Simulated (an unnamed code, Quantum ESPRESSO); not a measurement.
# Au (Fm-3m): electron–phonon coupling with Quantum ESPRESSO

Wanted: phonons, linewidths and couplings of Au (Fm-3m) from a second program. The first relaxation steps of the session are not shown, so no cell shown is the starting entry, unless a step says so.

Calculated with the unnamed code and Quantum ESPRESSO 7.5; DFT PBE, scalar-relativistic, plane waves, PAW; PAW set soft_1, in the first sound run; inputs show where later runs differ.

## 1. The cell after earlier relaxation steps

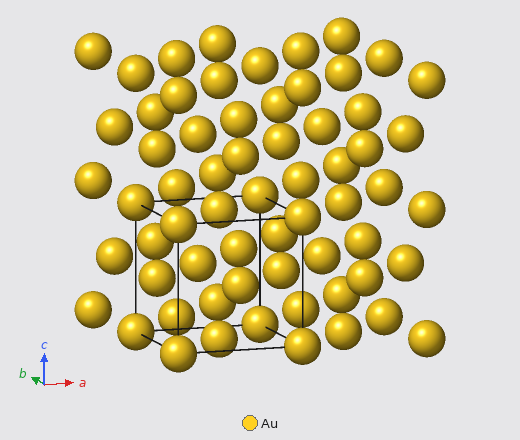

The starting structure, seen slightly off an axis (gold yellow). 2×2×2 cells are drawn. This picture shows the conventional cell, with its axes. Some periodic images of atoms are drawn too.

## 2. Relaxation

The structure is brought to rest under this functional. Earlier relaxation steps are not shown.

input.yaml reads:

```yaml
crystal:
  lattice:
    - [0.0, 2.0830847024, 2.0830847024]
    - [2.0830847024, 0.0, 2.0830847024]
    - [2.0830847024, 2.0830847024, 0.0]
  atoms:
    - { symbol: Au, position: [0.0, 0.0, 0.0] }
kpoints:
  mp_grid: { grid: [12, 12, 12] }
hamiltonian:
  xc: pbe
  pseudopotentials: { kind: paw, paw: { folder: soft_1 } }
scf:
  occupations: { method: gaussian, width: 0.1 }
output:
  forces: true
  stress: true
  eigenvalues: true
relax:
  adjacent_minimum: "off"
  f_tol: 0.005
  max_steps: 80
  cell: { stress_tol: 0.05 }
```

Started as:

```sh
$ dft run input.yaml --threads 4 --pin off --max-ram 12288MiB --backend cpu --events-out ev --progress --plain --runs-dir out
```

Numbers of over 12 decimals in the logs are rounded to 6 here.

The program printed:

```text
[the first part of the log is left out]
  E_local      = -1780.352770  (includes V_loc(G=0)·N_el)
  E_nonlocal   = 98.123076
  E_hartree    = 765.322662
  E_xc         = -214.952849
  E_vxc        = -260.994505  (∫ρ·V_xc dr)
  E_paw        = -9731.660621  (= ΣΔE_a)
  E_vpaw       = -396.258789  (= ΣTr[D̂ρ^β])
  E_aug_tail   = 0.001648  (compensation charges beyond the density's cutoff)
  E_ewald      = -2864.983985
  E_smearing   = -0.001896  (= −TS)
  E_closure    = 0.000000  (closes the sum)
  Σ components = -13151.203273   (vs F -13151.203273, Δ=0.00e0)
--- Forces (eV/Å), atoms counted from 1 ---
  atom   1  Au     0.00000000    -0.00000000     0.00000000
  max |Σ_I F_I| component: 9.86e-32 eV/Å
--- Stress (GPa, compression-positive) ---
       -0.012433      -0.000000      -0.000000
       -0.000000      -0.012433      -0.000000
       -0.000000      -0.000000      -0.012433
  P = ⅓ Tr σ = -0.0124 GPa (-0.124 kbar)
--- Band table (eV; the first three rows and the last of 72) ---
  k-point 0: bands = ["-86.2196", "-37.5023", "-37.5023", "-37.5023", "9.8011", "14.7080", "14.7080", "14.7080", "16.0901", "16.0901", "33.6599", "37.3459", "37.3459", "37.3459"]
  k-point 1: bands = ["-86.2190", "-37.5142", "-37.5041", "-37.5041", "10.0312", "14.6399", "14.7827", "14.7827", "16.0594", "16.0594", "33.8881", "35.9393", "37.5901", "37.5901"]
  k-point 2: bands = ["-86.2174", "-37.5466", "-37.5091", "-37.5091", "10.6759", "14.5135", "14.9335", "14.9335", "16.0461", "16.0461", "32.9917", "34.6676", "38.1843", "38.1843"]
  k-point 71: bands = ["-86.2078", "-37.6204", "-37.6204", "-37.5714", "13.5610", "14.2939", "14.2939", "15.9663", "17.4811", "23.5489", "25.2450", "25.2450", "28.2127", "41.2079"]
--- Relaxed structure (3 steps of the walk, 2 accepted, 1 SCFs on fresh bases) ---
  F+E_penalty+E_count = -13151.20327304 eV   max|allowed force component| = 0.000e0 eV/Å   (the final SCF, on the basis selected at the relaxed cell)
  cell:  # Å, volume = 17.9903 Å³
    - [0, 2.079711, 2.079711]
    - [2.079711, 0, 2.079711]
    - [2.079711, 2.079711, 0]
  atoms:
    - { symbol: Au, position: [0.0, 0.0, 0.0] }
```

The job ended after 0.97 s (4 threads of Intel Xeon 6975P-C (Granite Rapids), shared host; peak memory 0.36 GiB; 2.9 s of CPU time).

Step by step:

```
step  energy less that of the first step (eV)  largest force component (eV/Å)  pressure (GPa)  volume (Å³)
   1                                   0.0000                          0.0000           -0.66        18.08
   2                                   0.0002                          0.0000            1.09        17.85
   3                                  -0.0002                          0.0000           -0.01        17.99
   4                                  -0.0002                          0.0000           -0.01        17.99
```

The log counts 1 steps on a newly chosen plane-wave basis, not all of them marked here; energy and pressure can jump at such steps. Relaxation step 2 was tried and not accepted.

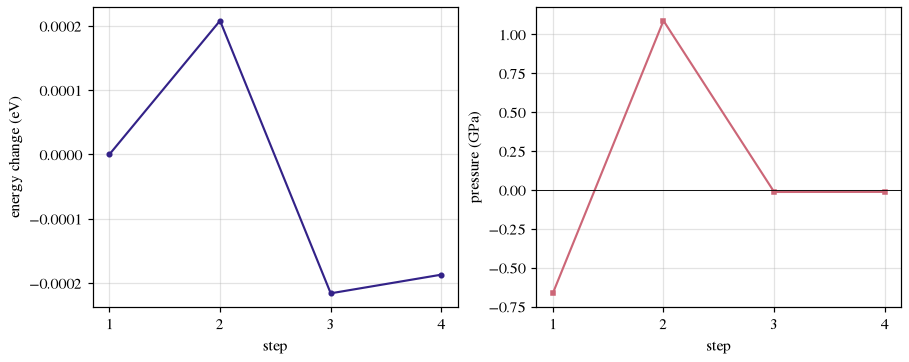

Energy and pressure along the relaxation.

```
conventional cell, symmetrised  before  after  change
                         a (Å)   4.166  4.159  -0.2 %
                         b (Å)   4.166  4.159  -0.2 %
                         c (Å)   4.166  4.159  -0.2 %
              volume (Å³/atom)   18.08  17.99  -0.5 %
```

The relaxed structure:

```
Au
1.0
     0.00000    2.07971    2.07971
     2.07971    0.00000    2.07971
     2.07971    2.07971    0.00000
Au
1
Direct
  0.00000 0.00000 0.00000
```

This step gave:

- pressure: -0.01243 GPa
- volume per atom: 17.99 Å³/atom
- metallic on mesh: yes
- gap on the k-mesh: 0 eV

The largest force is now zero by symmetry and the largest stress component 0.012 GPa.

## 3. Second program, ground state

ph.x needs a tightly converged ground state on the same k mesh; the cell is that of the step before.

This step: DFT PBE, scalar-relativistic, plane waves, GBRV ultrasoft pseudopotentials (Quantum ESPRESSO 7.5).

pw.in reads:

```
&control
   calculation = 'scf'
   prefix = 'x'
   outdir = './tmp'
   pseudo_dir = './pseudo'
   tprnfor = .true.
   tstress = .true.
/
&system
   ibrav = 0
   nat = 1
   ntyp = 1
   ecutwfc = 45.0
   ecutrho = 360.0
   occupations = 'smearing'
   smearing = 'fd'
   degauss = 0.00734986
   nbnd = 13
/
&electrons
   conv_thr = 1.0d-11
   mixing_beta = 0.5
/
ATOMIC_SPECIES
 Au    196.9666  Au.upf
CELL_PARAMETERS angstrom
     0.000000000    2.079711471    2.079711471
     2.079711471    0.000000000    2.079711471
     2.079711471    2.079711471    0.000000000
ATOMIC_POSITIONS crystal
 Au     0.000000000   0.000000000   0.000000000
K_POINTS automatic
 12 12 12 0 0 0
```

Started as:

```sh
$ OMP_NUM_THREADS=1 mpirun -n 4 pw.x -nk 4 -in pw.in > pw.x.log
```

The program printed:

```text
Program PWSCF v.7.5

     This program is part of the open-source Quantum ESPRESSO suite
     for quantum simulation of materials; please cite
         "P. Giannozzi et al., J. Phys.:Condens. Matter 21 395502 (2009);
         "P. Giannozzi et al., J. Phys.:Condens. Matter 29 465901 (2017);
         "P. Giannozzi et al., J. Chem. Phys. 152 154105 (2020);
     in publications or presentations arising from this work. More details at

     Message from routine setup:
     using ibrav=0 with symmetry is DISCOURAGED, use correct ibrav instead

     G-vector sticks info
     --------------------
     sticks:   dense  smooth     PW     G-vecs:    dense   smooth      PW
     Sum         769     379    121                14067     4957     941

     Using Slab Decomposition

     bravais-lattice index     =            0
     lattice parameter (alat)  =       5.5580  a.u.
     unit-cell volume          =     121.4048 (a.u.)^3
     number of atoms/cell      =            1
     number of atomic types    =            1
     number of electrons       =        11.00
     number of Kohn-Sham states=           13
     kinetic-energy cutoff     =      45.0000  Ry
     charge density cutoff     =     360.0000  Ry
     scf convergence threshold =      1.0E-11
     mixing beta               =       0.5000
     number of iterations used =            8  plain     mixing
     Exchange-correlation= SLA  PW   PBE  PBE
                           (   1   4   3   4   0   0   0)

     celldm(1)=   5.557980  celldm(2)=   0.000000  celldm(3)=   0.000000
     celldm(4)=   0.000000  celldm(5)=   0.000000  celldm(6)=   0.000000

     crystal axes: (cart. coord. in units of alat)
               a(1) = (   0.000000   0.707107   0.707107 )
               a(2) = (   0.707107   0.000000   0.707107 )
               a(3) = (   0.707107   0.707107   0.000000 )

     reciprocal axes: (cart. coord. in units 2 pi/alat)
               b(1) = ( -0.707107  0.707107  0.707107 )
               b(2) = (  0.707107 -0.707107  0.707107 )
               b(3) = (  0.707107  0.707107 -0.707107 )

     PseudoPot. # 1 for Au read from file:
     ./pseudo/Au.upf
     Pseudo is Ultrasoft + core correction, Zval = 11.0
     Using radial grid of  985 points,  7 beta functions with:
                l(1) =   0
                l(2) =   0
                l(3) =   1
                l(4) =   1
                l(5) =   2
                l(6) =   2
                l(7) =   3
     Q(r) pseudized with  6 coefficients,  rinner =    1.900   1.900   1.900
                                                       1.900   1.900   1.900
                                                       1.900

     atomic species   valence    mass     pseudopotential
     Au               11.00   196.96660     Au( 1.00)

     48 Sym. Ops., with inversion, found

   Cartesian axes

     site n.     atom                  positions (alat units)
         1        Au     tau(   1) = (   0.0000000   0.0000000   0.0000000  )

     number of k points=    72  Fermi-Dirac smearing, width (Ry)=  0.0073
                       cart. coord. in units 2pi/alat
        k(    1) = (   0.0000000   0.0000000   0.0000000), wk =   0.0011574
        k(    2) = (   0.0589256   0.0589256  -0.0589256), wk =   0.0092593
        k(    3) = (   0.1178511   0.1178511  -0.1178511), wk =   0.0092593
        k(    4) = (   0.1767767   0.1767767  -0.1767767), wk =   0.0092593
        k(    5) = (   0.2357023   0.2357023  -0.2357023), wk =   0.0092593
        k(    6) = (   0.2946278   0.2946278  -0.2946278), wk =   0.0092593
        k(    7) = (  -0.3535534  -0.3535534   0.3535534), wk =   0.0046296
        k(    8) = (   0.1178511   0.0000000  -0.0000000), wk =   0.0069444
        k(    9) = (   0.1767767   0.0589256  -0.0589256), wk =   0.0277778
        k(   10) = (   0.2357023   0.1178511  -0.1178511), wk =   0.0277778
        k(   11) = (   0.2946278   0.1767767  -0.1767767), wk =   0.0277778
        k(   12) = (   0.3535534   0.2357023  -0.2357023), wk =   0.0277778
        k(   13) = (  -0.2946278  -0.4124790   0.4124790), wk =   0.0277778
        k(   14) = (  -0.2357023  -0.3535534   0.3535534), wk =   0.0277778
        k(   15) = (  -0.1767767  -0.2946278   0.2946278), wk =   0.0277778
        k(   16) = (  -0.1178511  -0.2357023   0.2357023), wk =   0.0277778
[...]
k(   65) = (  -0.2357023  -0.4714045   0.7071068), wk =   0.0277778
        k(   66) = (  -0.1767767  -0.4124790   0.6481812), wk =   0.0555556
        k(   67) = (  -0.1178511  -0.3535534   0.5892557), wk =   0.0277778
        k(   68) = (  -0.1178511  -0.4714045   0.7071068), wk =   0.0277778
        k(   69) = (  -0.0589256  -0.4124790   0.6481812), wk =   0.0555556
        k(   70) = (   0.0000000  -0.3535534   0.5892557), wk =   0.0277778
        k(   71) = (  -0.7071068   0.2357023   0.0000000), wk =   0.0138889
        k(   72) = (  -0.7071068   0.3535534   0.0000000), wk =   0.0069444

     Dense  grid:    14067 G-vectors     FFT dimensions: (  36,  36,  36)

     Smooth grid:     4957 G-vectors     FFT dimensions: (  24,  24,  24)

     Initial potential from superposition of free atoms

     starting charge      10.9999, renormalised to      11.0000
     Starting wfcs are    9 randomized atomic wfcs +    4 random wfcs

     Self-consistent Calculation

     iteration #  1     ecut=    45.00 Ry     beta= 0.50
     Davidson diagonalization with overlap
     ethr =  1.00E-02,  avg # of iterations =  7.7

     Threshold (ethr) on eigenvalues was too large:
     Diagonalizing with lowered threshold

     Davidson diagonalization with overlap
     ethr =  5.87E-04,  avg # of iterations =  2.3

     total energy              =    -114.97104833 Ry
     estimated scf accuracy    <       0.06418356 Ry

     iteration #  2     ecut=    45.00 Ry     beta= 0.50
     Davidson diagonalization with overlap
     ethr =  5.83E-04,  avg # of iterations =  3.6

     total energy              =    -114.98719740 Ry
     estimated scf accuracy    <       0.00519703 Ry

     iteration #  3     ecut=    45.00 Ry     beta= 0.50
     Davidson diagonalization with overlap
     ethr =  4.72E-05,  avg # of iterations =  5.2

     total energy              =    -114.98820570 Ry
     estimated scf accuracy    <       0.00033967 Ry

     iteration #  4     ecut=    45.00 Ry     beta= 0.50
     Davidson diagonalization with overlap
     ethr =  3.09E-06,  avg # of iterations =  5.8

     total energy              =    -114.98821764 Ry
     estimated scf accuracy    <       0.00000930 Ry

[...]
31.5919  31.5919  35.0904  35.1269  35.1269

          k =-0.3536-0.3536 0.3536 (   610 PWs)   bands (ev):

     7.5894   9.9753   9.9753  12.4708  12.4708  13.7101  17.2147  28.5026
    31.1695  31.1695  35.0910  35.1225  35.1225

          k = 0.1179 0.0000-0.0000 (   613 PWs)   bands (ev):

     5.4363   9.8592  10.1410  10.1410  11.2220  11.4436  29.4250  31.8608
    32.4416  32.4416  35.0647  35.0998  35.0998

          k = 0.1768 0.0589-0.0589 (   610 PWs)   bands (ev):

     5.9463   9.7004  10.2982  10.3056  11.0962  11.5080  29.3439  30.1891
    32.1543  33.2224  35.0227  35.1064  35.1085

          k = 0.2357 0.1179-0.1179 (   613 PWs)   bands (ev):

     6.7608   9.6245  10.3194  10.4024  11.2646  11.6897  26.4433  30.2573
    31.8157  34.0259  34.8058  35.1174  35.1261

          k = 0.2946 0.1768-0.1768 (   613 PWs)   bands (ev):

     7.4832   9.9926  10.1515  10.3337  11.8740  12.0414  23.1672  29.7106
    31.2161  32.8941  35.0607  35.1226  35.1228

          k = 0.3536 0.2357-0.2357 (   608 PWs)   bands (ev):

     7.7309   9.9563  10.2020  10.9786  12.3736  12.9022  19.9963  29.0246
    30.6608  31.4511  35.0875  35.1173  35.1204

          k =-0.2946-0.4125 0.4125 (   616 PWs)   bands (ev):

     7.7543   9.8758  10.1109  11.6816  12.4808  14.3855  17.4816  28.6320
    30.3998  30.6326  35.0876  35.1125  35.1165

          k =-0.2357-0.3536 0.3536 (   615 PWs)   bands (ev):

     7.7582   9.9090  10.1095  11.6493  12.2797  13.9514  18.1893  28.6200
    30.0751  31.3945  35.0885  35.1114  35.1218

          k =-0.1768-0.2946 0.2946 (   614 PWs)   bands (ev):

     7.7021  10.0283  10.2039  10.7734  11.8449  12.7893  21.0423  28.9505
    30.5278  32.9304  35.0832  35.1123  35.1493

          k =-0.1179-0.2357 0.2357 (   618 PWs)   bands (ev):

     7.2962   9.8340  10.2500  10.3470  11.3597  12.1149  24.2648  29.4496
    31.5738  34.7165  34.8763  35.1175  35.2201

          k =-0.0589-0.1768 0.1768 (   610 PWs)   bands (ev):

[...]
k =-0.0000-0.1179 0.1179 (   610 PWs)   bands (ev):

[...]
k = 0.2357 0.0000-0.0000 (   597 PWs)   bands (ev):

[...]
k = 0.2946 0.0589-0.0589 (   614 PWs)   bands (ev):

[...]
k = 0.3536 0.1179-0.1179 (   617 PWs)   bands (ev):

[...]
k = 0.4125 0.1768-0.1768 (   619 PWs)   bands (ev):

[...]
k =-0.2357-0.4714 0.4714 (   624 PWs)   bands (ev):

[...]
k =-0.1768-0.4125 0.4125 (   616 PWs)   bands (ev):

[...]
k =-0.1179-0.3536 0.3536 (   614 PWs)   bands (ev):

[...]
k =-0.0589-0.2946 0.2946 (   616 PWs)   bands (ev):

[...]
k = 0.0000-0.2357 0.2357 (   616 PWs)   bands (ev):

[...]
k = 0.3536 0.0000 0.0000 (   632 PWs)   bands (ev):

[...]
k = 0.4125 0.0589-0.0589 (   618 PWs)   bands (ev):

[...]
k = 0.4714 0.1179-0.1179 (   617 PWs)   bands (ev):

[...]
k =-0.1768-0.5303 0.5303 (   620 PWs)   bands (ev):

[...]
k =-0.1179-0.4714 0.4714 (   628 PWs)   bands (ev):

[...]
k =-0.0589-0.4125 0.4125 (   622 PWs)   bands (ev):

[...]
k = 0.0000-0.3536 0.3536 (   616 PWs)   bands (ev):

[...]
k = 0.4714 0.0000-0.0000 (   624 PWs)   bands (ev):

[...]
k = 0.5303 0.0589-0.0589 (   626 PWs)   bands (ev):

[...]
k =-0.1179-0.5893 0.5893 (   623 PWs)   bands (ev):

[...]
k =-0.0589-0.5303 0.5303 (   624 PWs)   bands (ev):

[...]
k = 0.5893 0.0000-0.0000 (   620 PWs)   bands (ev):

[...]
k = 0.0000-0.5893 0.5893 (   624 PWs)   bands (ev):

[...]
k =-0.7071 0.0000 0.0000 (   636 PWs)   bands (ev):

[...]
k = 0.2357 0.1179 0.0000 (   612 PWs)   bands (ev):

[...]
k = 0.2946 0.1768-0.0589 (   613 PWs)   bands (ev):

[...]
k = 0.3536 0.2357-0.1179 (   619 PWs)   bands (ev):

[...]
k = 0.3536 0.1179 0.0000 (   615 PWs)   bands (ev):

[...]
k = 0.4125 0.1768-0.0589 (   620 PWs)   bands (ev):

[...]
k = 0.0000-0.2357 0.3536 (   621 PWs)   bands (ev):

[...]
k = 0.4714 0.1179-0.0000 (   614 PWs)   bands (ev):

[...]
k = 0.0000-0.3536 0.4714 (   622 PWs)   bands (ev):

[...]
k =-0.1179-0.5893 0.7071 (   625 PWs)   bands (ev):

[...]
k =-0.0589-0.5303 0.6482 (   627 PWs)   bands (ev):

[...]
k =-0.0000-0.4714 0.5893 (   616 PWs)   bands (ev):

[...]
k =-0.7071 0.1179-0.0000 (   626 PWs)   bands (ev):

[...]
k =-0.2357-0.4714 0.7071 (   624 PWs)   bands (ev):

     8.8390   9.0527   9.7359  11.5394  11.8413  14.2753  22.6796  24.3522
    27.4765  34.1362  34.6520  35.0983  35.1243

          k =-0.1768-0.4125 0.6482 (   629 PWs)   bands (ev):

     8.9557   9.2587   9.7239  11.3277  12.2458  15.8744  20.4718  23.7346
    26.3239  33.6763  35.0830  35.0903  35.1297

          k =-0.1179-0.3536 0.5893 (   628 PWs)   bands (ev):

     9.0365   9.1339   9.9661  11.1622  12.3936  17.5336  18.4481  23.8653
    25.7387  33.4384  35.0883  35.0895  35.1244

          k =-0.1179-0.4714 0.7071 (   625 PWs)   bands (ev):

     8.6588   8.8581  10.3037  11.7230  12.4857  16.2660  21.0562  22.9559
    24.7183  34.6958  34.8638  35.0885  35.1205

          k =-0.0589-0.4125 0.6482 (   623 PWs)   bands (ev):

     8.8067   9.1788  10.0345  11.3856  12.6262  18.0404  19.7234  21.9663
    24.3599  34.6538  35.0881  35.0911  35.1698

          k = 0.0000-0.3536 0.5893 (   627 PWs)   bands (ev):

     8.9978   9.4518   9.6092  11.2963  12.4805  17.3624  21.0113  21.1004
    25.1328  34.5723  35.0893  35.0894  35.1907

          k =-0.7071 0.2357 0.0000 (   618 PWs)   bands (ev):

     8.5276   8.7866  10.6872  11.6373  12.7649  18.5191  19.0664  22.4111
    23.6362  34.9205  34.9446  35.0928  35.1231

          k =-0.7071 0.3536 0.0000 (   616 PWs)   bands (ev):

     8.8631   9.5950   9.5950  11.2570  12.7653  18.8660  20.5494  20.5494
    23.5053  35.0583  35.0929  35.0929  36.8021

     the Fermi energy is    14.3753 ev

!    total energy              =    -114.98822040 Ry
     estimated scf accuracy    <          2.2E-12 Ry
     smearing contrib. (-TS)   =      -0.00099987 Ry
     internal energy E=F+TS    =    -114.98722053 Ry

     The total energy is F=E-TS. E is the sum of the following terms:
     one-electron contribution =       8.87298777 Ry
     hartree contribution      =       8.95505508 Ry
     xc contribution           =     -62.23558163 Ry
     ewald contribution        =     -70.57968175 Ry

     convergence has been achieved in   9 iterations

     Forces acting on atoms (cartesian axes, Ry/au):

     atom    1 type  1   force =     0.00000000    0.00000000    0.00000000

     Total force =     0.000000     Total SCF correction =     0.000000

     Computing stress (Cartesian axis) and pressure

          total   stress  (Ry/bohr**3)                   (kbar)     P=       -4.31
  -0.00002930   0.00000000   0.00000000           -4.31        0.00        0.00
   0.00000000  -0.00002930   0.00000000            0.00       -4.31        0.00
   0.00000000   0.00000000  -0.00002930            0.00        0.00       -4.31

     Writing all to output data dir ./tmp/x.save/ :
     XML data file, charge density, pseudopotentials, collected wavefunctions

   JOB DONE.
```

Numbers from this step:

| Quantity | Value |
| --- | --- |
| pressure | -0.4310 GPa |

With these potentials, mesh and smearing the cell is at -0.43 GPa.

(Part 1 of 5 ends here.)

[Logs are printed without paths, hosts, clocks, repeated set-up lines and the standing remarks that a program may print on its own settings, such as how far it seeks lower states.]

[Hosts, paths, dates, database ids (printed as entryN), source tags and the programs' standing remarks are cut or masked in the printed files.]
